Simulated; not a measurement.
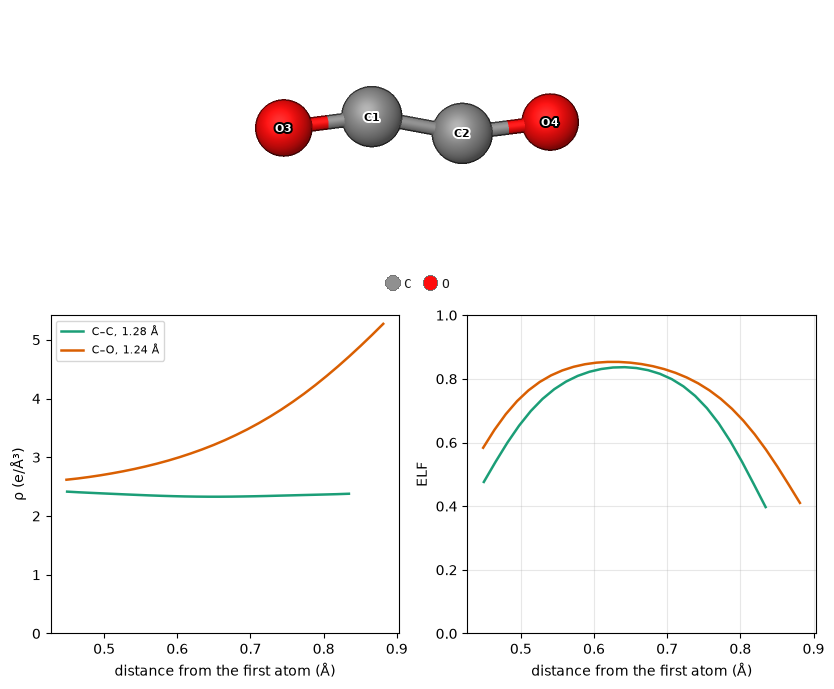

*C$_{2}$O$_{2}$ (SMILES O=C=[C][O-]) (charge −1, doublet). Total electron density and ELF along straight lines between neighbouring atoms. The curves leave out the atomic cores. The structure is drawn too.*

Geometry: PBE0-D3(BJ)/def2-SVPD; the highest occupied orbital lies above zero, a sign that basis and functional describe the outermost electron poorly.

These are results of isolated molecule in a Gaussian basis; Kohn-Sham density functional theory, functional PBE0, not measurements.

```
atom    x (Å)    y (Å)    z (Å)
   C   0.9480  -0.0527   0.1684
   C  -0.1154  -0.6896   0.5029
   O   1.8415   0.4862  -0.4963
   O  -1.0090  -1.2285   1.1675
```

What kind of bonding do the profiles show?

Answer. C–C (1.28 Å): ρ is about 2.3 e/Å³ halfway; the ELF peaks at about 0.85 between the atoms; a multiple bond.
C–O (1.24 Å): ρ at the midpoint is about 3.1 e/Å³; the ELF peaks at about 0.85 between the atoms: a polar covalent bond.

The run behind this (4 atoms in its input) took 24 s of wall time on one thread of Intel Xeon at 2.5 GHz (Skylake/Cascade Lake). The command was `dft run input.yaml --threads 1 --pin off --max-ram 2610MiB --events-out events.jsonl --progress --plain --runs-dir runs`. The host was shared, and the program was a development build.
